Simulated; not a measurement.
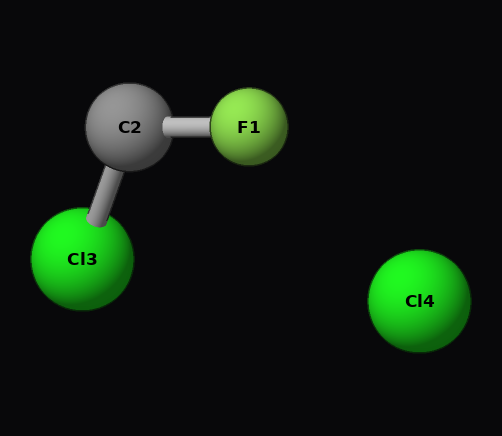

The questions are on Mulliken charges. Charge +1, singlet. The computed structure is the end point of a PBE-D4/def2-SVP optimisation. No frequency run is at hand to confirm it as a minimum. Properties computed with RKS PBE-D4/def2-SVP.

Give the Mulliken charges atom by atom.

| atom | value (e) |
| --- | --- |
| F1 | 0.12 |
| C2 | 0.36 |
| Cl3 | 0.40 |
| Cl4 | 0.12 |

Mulliken values depend strongly on the basis set and can even reverse the polarity of a bond.

Time and hardware: the run behind this (4 atoms in its input) needed 36 s (wall time) on 2 threads of Arm Neoverse V1. The host was shared, and the program was a development build.
